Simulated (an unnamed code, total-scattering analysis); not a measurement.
**A molecular-dynamics model of aqueous MgCl2 and its diffraction**

Aim: the structure of aqueous MgCl2 at 330 K, and the X-ray and neutron patterns it would give.

Method: ab initio molecular dynamics with the unnamed code (revPBE-D3(BJ), plane waves, PAW default files, Langevin thermostat, no spin, fixed volume, H with the mass of D). Composition: 30 H2O, 2 Mg2+ and 4 Cl-; O 31.2, H 62.5, Mg 2.1, Cl 4.2 atom %; 96 atoms. The average runs over 0.79 ps of 96 atoms, so shells between rare elements are rough. Mean temperature 334 K, largest m.s.d. 0.87 Å², energy drift -2 meV an atom (last third less first, no steady trend), Langevin friction 10 ps⁻¹; the first quarter of the run is discarded. Start: last frame of a classical run of this cell at the same density and temperature. So short a stretch relaxes bonds and nearest shells but still remembers its start.

## The run

The step of 1 fs has to resolve the fastest vibration, that of H (given the mass of D, which leaves classical structure unchanged and allows a longer step). The volume is fixed, since the run is too short for a cell to find its own; the mean pressure then hints how far the functional is from its own density, with errors up to a few GPa from cell size, k-points and loose SCF steps (the program warns of the last). One k-point, Γ, is the usual economy for a cell of this size. Smeared occupations keep the forces smooth should levels come near the Fermi energy. A dispersion term is added because semilocal functionals bind large anions and molecules too weakly, which shows as excess pressure at a given density. A Langevin thermostat samples the right structure once equilibrated, but its friction lowers diffusion.

The input, input.yaml:

```yaml
crystal:
  lattice:
    - [9.9825, 0.0, 0.0]
    - [0.0, 9.9825, 0.0]
    - [0.0, 0.0, 9.9825]
  atoms:
    - { symbol: O, position: [0.3009, 0.0516, 0.8121] }
    - { symbol: H, position: [0.2118, 0.0974, 0.8091] }
    - { symbol: H, position: [0.3738, 0.1201, 0.8075] }
    - { symbol: O, position: [0.4756, 0.7204, 0.4303] }
[... 90 atom lines left out ...]
    - { symbol: Cl, position: [0.1303, 0.3363, 0.1021] }
    - { symbol: Cl, position: [0.76, 0.219, 0.8153] }
kpoints:
  mp_grid: { grid: [1, 1, 1] }
scf:
  occupations: { method: fermi_dirac, width: 0.0284 }
hamiltonian:
  xc: revpbe
  pseudopotentials: { kind: paw }
  dispersion: d3bj
output:
  forces: true
  stress: true
md:
  timestep: 1.0
  n_steps: 1046
  ensemble: nvt_langevin
  temperature: 330.0
  initial_velocities: maxwell_boltzmann
  seed: 7
  masses: [{ species: H, mass: 2.014 }]
```

```console
$ dft run input.yaml --threads 4 --pin off --max-ram 10240MiB --backend cpu --events-out ev --progress --plain --runs-dir out
```

```text
Warning: md: disabling space-group detection — thermal motion breaks the input geometry's symmetry, so no spatial operation reduces the k-mesh or symmetrises the density; time reversal is kept, so that k and −k are [...]
Warning: output.stress: scf.convergence.dr2_threshold = 9.6e-8 eV (the default of an md: trajectory) is looser than the 9.6e-9 eV advised for a printed stress (1e-10 eV for each atom of the cell: 96). What an SCF [...]
Warning: RAYON_NUM_THREADS=4 ignored (pool sized by the plan → 4); use --threads N
Engine: dft, aarch64-unknown-linux-gnu
Pseudopotential: O, paw, valence charge 6, recommended cutoff 420 eV (normal), O.paw
Pseudopotential: H, paw, valence charge 1, recommended cutoff 420 eV (normal), H.paw
Pseudopotential: Mg, paw, valence charge 10, recommended cutoff 420 eV (normal), Mg.paw
Pseudopotential: Cl, paw, valence charge 7, recommended cutoff 420 eV (normal), Cl.paw
Functional definition: revPBE
Crystal: 96 atoms, lattice volume = 994.759 Å³
Basis set: ecut = 420 eV, 19549 PW (Γ), exchange–correlation on 144×144×144 points (8 copies of the dense FFT grid, shifted against one another)
Bands: 240, of which v1, the nominal top of the filled ones, is band 144 counted from 1 (143 counted from 0)
k-points: 1
[... other set-up lines, SCF lines and steps between those shown are left out ...]
md step     0: t =     0.00 fs  T =   326.6 K  F+E_penalty+E_count = -26232.48623446 eV  E_kin = 4.052301 eV  P_inst = -0.8265 GPa  (8 SCF iters)
md step     1: t =     1.00 fs  T =   325.1 K  F+E_penalty+E_count = -26232.41508252 eV  E_kin = 4.033610 eV  P_inst = -0.6303 GPa  (8 SCF iters, 3 dispersion substeps)
md step    41: t =    41.00 fs  T =   319.6 K  F+E_penalty+E_count = -26232.57288597 eV  E_kin = 3.966102 eV  P_inst = -0.5645 GPa  (7 SCF iters, 3 dispersion substeps)
md step    82: t =    82.00 fs  T =   298.4 K  F+E_penalty+E_count = -26232.78219110 eV  E_kin = 3.703014 eV  P_inst = -0.3298 GPa  (7 SCF iters, 3 dispersion substeps)
md step   123: t =   123.00 fs  T =   305.7 K  F+E_penalty+E_count = -26232.58379931 eV  E_kin = 3.793662 eV  P_inst = 0.1427 GPa  (6 SCF iters, 3 dispersion substeps)
md step   164: t =   164.00 fs  T =   352.4 K  F+E_penalty+E_count = -26232.71513041 eV  E_kin = 4.372932 eV  P_inst = 0.5099 GPa  (7 SCF iters, 3 dispersion substeps)
md step   205: t =   205.00 fs  T =   328.0 K  F+E_penalty+E_count = -26232.13194406 eV  E_kin = 4.069983 eV  P_inst = 0.5383 GPa  (7 SCF iters, 3 dispersion substeps)
md step   246: t =   246.00 fs  T =   302.2 K  F+E_penalty+E_count = -26232.34012499 eV  E_kin = 3.750264 eV  P_inst = 0.6396 GPa  (7 SCF iters, 3 dispersion substeps)
md step   287: t =   287.00 fs  T =   299.2 K  F+E_penalty+E_count = -26232.32655669 eV  E_kin = 3.712475 eV  P_inst = 0.8941 GPa  (6 SCF iters, 3 dispersion substeps)
md step   328: t =   328.00 fs  T =   298.7 K  F+E_penalty+E_count = -26232.19035132 eV  E_kin = 3.706342 eV  P_inst = 0.8411 GPa  (7 SCF iters, 3 dispersion substeps)
md step   369: t =   369.00 fs  T =   293.7 K  F+E_penalty+E_count = -26232.35009551 eV  E_kin = 3.644138 eV  P_inst = 0.8314 GPa  (7 SCF iters, 3 dispersion substeps)
md step   410: t =   410.00 fs  T =   320.4 K  F+E_penalty+E_count = -26232.33417065 eV  E_kin = 3.976086 eV  P_inst = 1.4661 GPa  (8 SCF iters, 3 dispersion substeps)
md step   451: t =   451.00 fs  T =   282.9 K  F+E_penalty+E_count = -26231.91914374 eV  E_kin = 3.510348 eV  P_inst = 0.7829 GPa  (6 SCF iters, 3 dispersion substeps)
md step   492: t =   492.00 fs  T =   360.2 K  F+E_penalty+E_count = -26232.69279348 eV  E_kin = 4.469744 eV  P_inst = 0.8374 GPa  (7 SCF iters, 3 dispersion substeps)
md step   533: t =   533.00 fs  T =   336.7 K  F+E_penalty+E_count = -26232.13824128 eV  E_kin = 4.177856 eV  P_inst = 0.6461 GPa  (6 SCF iters, 3 dispersion substeps)
md step   574: t =   574.00 fs  T =   352.4 K  F+E_penalty+E_count = -26232.54642161 eV  E_kin = 4.372645 eV  P_inst = 0.6350 GPa  (7 SCF iters, 3 dispersion substeps)
md step   615: t =   615.00 fs  T =   370.0 K  F+E_penalty+E_count = -26232.52585264 eV  E_kin = 4.591273 eV  P_inst = -0.1266 GPa  (7 SCF iters, 3 dispersion substeps)
md step   656: t =   656.00 fs  T =   392.8 K  F+E_penalty+E_count = -26232.63141752 eV  E_kin = 4.874855 eV  P_inst = 0.5329 GPa  (6 SCF iters, 3 dispersion substeps)
md step   697: t =   697.00 fs  T =   319.7 K  F+E_penalty+E_count = -26232.15720903 eV  E_kin = 3.967430 eV  P_inst = 1.4010 GPa  (6 SCF iters, 3 dispersion substeps)
md step   738: t =   738.00 fs  T =   349.7 K  F+E_penalty+E_count = -26232.90671185 eV  E_kin = 4.339595 eV  P_inst = 0.3842 GPa  (7 SCF iters, 3 dispersion substeps)
md step   779: t =   779.00 fs  T =   365.7 K  F+E_penalty+E_count = -26233.23151019 eV  E_kin = 4.537431 eV  P_inst = -0.0186 GPa  (7 SCF iters, 3 dispersion substeps)
md step   820: t =   820.00 fs  T =   329.9 K  F+E_penalty+E_count = -26232.82918096 eV  E_kin = 4.094009 eV  P_inst = 0.0697 GPa  (8 SCF iters, 3 dispersion substeps)
md step   861: t =   861.00 fs  T =   310.9 K  F+E_penalty+E_count = -26232.82701745 eV  E_kin = 3.857691 eV  P_inst = -0.1991 GPa  (6 SCF iters, 3 dispersion substeps)
md step   902: t =   902.00 fs  T =   301.5 K  F+E_penalty+E_count = -26232.23699929 eV  E_kin = 3.741463 eV  P_inst = -0.2755 GPa  (6 SCF iters, 3 dispersion substeps)
md step   943: t =   943.00 fs  T =   314.5 K  F+E_penalty+E_count = -26232.40252068 eV  E_kin = 3.903222 eV  P_inst = -0.4756 GPa  (7 SCF iters, 3 dispersion substeps)
md step   984: t =   984.00 fs  T =   338.4 K  F+E_penalty+E_count = -26232.64725919 eV  E_kin = 4.199006 eV  P_inst = 0.6208 GPa  (6 SCF iters, 3 dispersion substeps)
md step  1025: t =  1025.00 fs  T =   335.6 K  F+E_penalty+E_count = -26232.47848268 eV  E_kin = 4.164938 eV  P_inst = 1.8748 GPa  (6 SCF iters, 3 dispersion substeps)
[... last step's energies and forces left out ...]
--- MD trajectory: 1046 steps, t = 0.0 → 1046.0 fs ---
  final state: T = 363.3 K   F+E_penalty+E_count = -26232.33056690 eV   E_kin = 4.507862 eV
```

Time and hardware: 70 min on 4 threads of Arm Neoverse V1, on a shared host, peak memory 1.1 GiB.

## Analysis

S(Q) is the Faber–Ziman total, Σ ci cj fi fj (Sij − 1)/⟨f⟩² + 1. Below 4 Å⁻¹ the partials are summed on the cell's own reciprocal vectors (from 0.63 Å⁻¹) and folded with a Gaussian of σ = 0.14 Å⁻¹; above it they are transforms of g(r) out to 6.8 Å, tapered over the last 40 %. The fold lowers sharp peaks, and with so few vectors their positions are good to about 0.1 Å⁻¹. X-rays take neutral-atom form factors, neutrons coherent lengths (O 5.8037, H 6.6681, Mg 5.375, Cl 9.5792 fm). Hydrogen is taken as deuterium. G(r) = 4πrρ₀[g(r) − 1] carries the resolution of a Lorch-windowed transform up to 20 Å⁻¹. The patterns are simulated, not measured. The cell is small: beyond half the box only the part of each shell inside it is counted, and low-Q values rest on few vectors. It is averaged over 131 frames.

```csv
T (K),state,density (g/cm³),first clear X-ray maximum (Å⁻¹),its height (X-ray),first clear neutron maximum (Å⁻¹),its height (neutron),Mg–O (Å),O around Mg,Mg–Cl (Å),held,"D over the elements, rough (10⁻⁹ m²/s)"
330,slow,1.220,2.64,1.70,2.23,1.71,2.06,5.00,2.59,"volume, 0.6 GPa mean",-
```

X-ray S(Q):

```tsv
Q (Å⁻¹)	330 K
0.8	-0.69
1.1	-0.34
1.4	-0.36
1.7	0.58
2.0	1.14
2.3	1.44
2.6	1.69
2.9	1.28
3.2	0.97
3.5	0.68
3.8	0.70
4.1	1.01
4.4	1.29
4.7	1.18
5.0	0.89
5.3	0.72
5.6	0.75
5.9	0.91
6.2	1.09
6.5	1.16
6.8	1.10
7.1	1.03
7.4	1.01
7.7	1.00
8.0	0.97
8.3	0.96
8.6	0.97
8.9	0.97
```

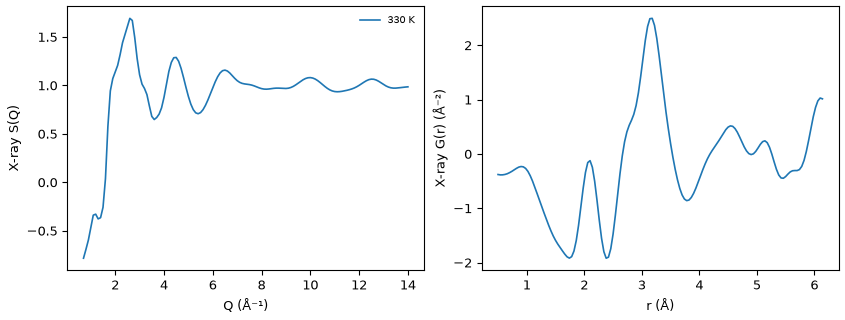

S(Q) and G(r) at each stop.

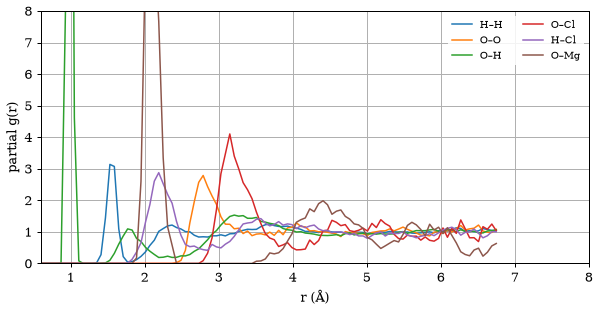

Partial pair functions at the last stop.

At 330 K the maxima of S(Q), Q in Å⁻¹ (height), are X-ray: 2.64 (1.70), 4.46 (1.29), 6.49 (1.16), 9.98 (1.08); neutron: 2.23 (1.71), 4.05 (0.92), 8.44 (1.15), 14.03 (1.08). Its shells:

| pair | first peak (Å) | g there | first minimum (Å) | g there | neighbours | kind | X-ray weight (f = Z) | neutron weight |
| --- | --- | --- | --- | --- | --- | --- | --- | --- |
| O–H | 0.98 | 29.6 | 1.26 | 0.00 | 2.0 H per O, 1.0 O per H | within molecules | 0.19 | 0.36 |
| H–H | 1.56 | 3.4 | 1.84 | 0.09 | 1.0 | within molecules | 0.02 | 0.41 |
| O–Mg | 2.06 | 13.8 | 2.62 | 0.00 | 0.3 Mg per O, 5.0 O per Mg | between molecules | 0.07 | 0.01 |
| H–Cl | 2.18 | 2.8 | 2.82 | 0.47 | 0.3 Cl per H, 5.0 H per Cl | between molecules | 0.05 | 0.08 |
| Mg–Cl | 2.59 | 10.9 | 3.02 | 0.15 | 0.9 Cl per Mg, 0.5 Mg per Cl | between molecules | 0.02 | 0.00 |
| O–O | 2.77 | 2.8 | 3.56 | 0.92 | 5.1 | between molecules | 0.37 | 0.08 |
| O–Cl | 3.15 | 4.0 | 4.08 | 0.47 | 1.2 Cl per O, 8.7 O per Cl | between molecules | 0.21 | 0.03 |

The tapered transform alone would put 1.62 at the X-ray maximum of 2.64 Å⁻¹, where the reciprocal vectors give 1.70; the two routes agree.

**Reading.** Distances within molecules give the sharpest pair functions, and with hydrogen they rule the neutron S(Q) at high Q: O–H 0.98 Å and H–H 1.56 Å (first peaks only). Between molecules or ions, shells with a clear end include O–Mg at 2.06 Å (0.3 Mg per O, 5.0 O per Mg) and Mg–Cl at 2.59 Å (0.9 Cl per Mg, 0.5 Mg per Cl). Mg holds 5.0 O and 0.9 Cl in its first shell, 5.9 in all; contact pairs exchange slowly and may come from the start. On the last frame 88 % of the H on O, N or F point at an acceptor of another molecule or at an anion within hydrogen-bond range (2.35 Å to O, N, F; 2.85 Å to Cl, Br, I).

[Logs are printed without paths, hosts, clocks, repeated set-up lines and the standing remarks that a program may print on its own settings, such as how far it seeks lower states.]
